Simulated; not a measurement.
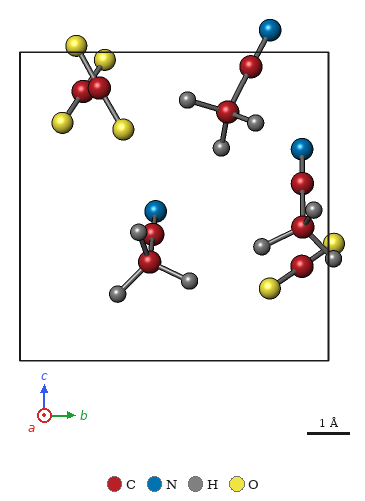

Starting frame of a dynamics run of a periodic cell with 3 CH3CN + 3 CO2 at 1.026 g/cm³. The picture is a ball-and-stick view of the simulation cell, seen along the a axis.

Theory: DFT PBE, scalar-relativistic, plane waves, PAW.

Input
```yaml
crystal:
  lattice:
    - [7.447635, 0.0, 0.0]
    - [0.0, 7.447635, 0.0]
    - [0.0, 0.0, 7.447635]
  atoms:
    - { symbol: C, position: [0.96351293, 0.91262877, 0.42977842] }
    - { symbol: C, position: [0.8299033, 0.91127996, 0.57066263] }
    - { symbol: "N", position: [0.72039109, 0.9102296, 0.6819795] }
    - { symbol: H, position: [1.09574492, 0.94831825, 0.48467135] }
    - { symbol: H, position: [0.97186156, 0.78010527, 0.36573872] }
    - { symbol: H, position: [0.92843331, 1.01218051, 0.32686152] }
    - { symbol: C, position: [0.39629462, 0.4163341, 0.31639336] }
    - { symbol: C, position: [0.22380682, 0.42624763, 0.4058209] }
    - { symbol: "N", position: [0.08691901, 0.43567647, 0.48046737] }
    - { symbol: H, position: [0.42993989, 0.54555805, 0.25468719] }
    - { symbol: H, position: [0.50194934, 0.38093917, 0.41291102] }
    - { symbol: H, position: [0.39310172, 0.31259254, 0.21240077] }
    - { symbol: C, position: [0.35415112, 0.66937156, 0.80248916] }
    - { symbol: C, position: [0.2517862, 0.74446065, 0.94927225] }
    - { symbol: "N", position: [0.17125399, 0.80685358, 1.06790174] }
    - { symbol: H, position: [0.46572363, 0.75978135, 0.76693958] }
    - { symbol: H, position: [0.41055037, 0.53896742, 0.84143738] }
    - { symbol: H, position: [0.26600642, 0.64861511, 0.68605516] }
    - { symbol: C, position: [0.49513142, 0.90990437, 0.30237644] }
    - { symbol: O, position: [0.58848584, 0.80583655, 0.23066263] }
    - { symbol: O, position: [0.40330449, 1.01371717, 0.3756545] }
    - { symbol: C, position: [0.66482178, 0.25304293, 0.88044352] }
    - { symbol: O, position: [0.68646879, 0.33094867, 0.74577879] }
    - { symbol: O, position: [0.64097586, 0.17853189, 1.0170731] }
    - { symbol: C, position: [0.14931824, 0.20063983, 0.86939653] }
    - { symbol: O, position: [0.05117421, 0.2710382, 0.97154023] }
    - { symbol: O, position: [0.24989112, 0.1336765, 0.76734911] }
basis:
  ecutwfc: 420.0
kpoints:
  mp_grid: { grid: [1, 1, 1] }
hamiltonian:
  xc: pbe
scf:
  occupations: { method: fermi_dirac, width: 0.02 }
  lower_state_search: "off"
md:
  timestep: 0.5
  n_steps: 300
  ensemble: nvt_langevin
  temperature: 350.0
  initial_velocities: maxwell_boltzmann
  seed: 105821
  friction: 0.02
```

Run as
```bash
dft run input.yaml --threads 1 --pin off --max-ram 3072MiB --backend cpu --events-out ev --progress --plain --runs-dir out
```

**Predict how the run goes.**

Over the second half the temperature averages 270 K (spread ±42 K). The potential energy in the second half lies on average 33.1 meV per atom above the first frame. In the second half of the run the atoms are, in the root-mean-square, this far from where they began (common drift taken out): H 0.83 Å, N 0.42 Å, C 0.33 Å, O 0.24 Å. The heavy atoms stay within a fraction of a molecule's size of their starting places, while the hydrogen atoms travel further, as molecules turn; so short a run doesn't tell a liquid from a solid.

Along the run (each row but the first and the last is the mean over the interval that it begins):

```
time (fs)  potential energy (meV/atom)  T (K)
      0.0                          0.0    337
     15.0                         19.5    234
     30.0                         22.5    241
     45.0                         24.6    258
     60.0                         25.1    308
     75.0                         31.9    304
     90.0                         31.8    260
    105.0                         32.8    252
    120.0                         34.2    255
    135.0                         35.2    278
    150.0                         30.3    329
```

The paths of the atoms:

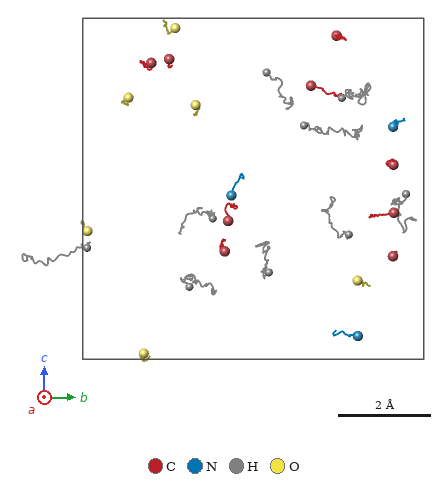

Limits of the set-up: the periodic images lie only 7.4 Å apart, so the values are limited by the cell's size.

Run time: the PBE dynamics run behind this (27 atoms in its input) took 13 min of wall time on one thread of Arm Neoverse V1, with a peak memory of 0.43 GiB. The host was shared with other jobs. The program was a development build.
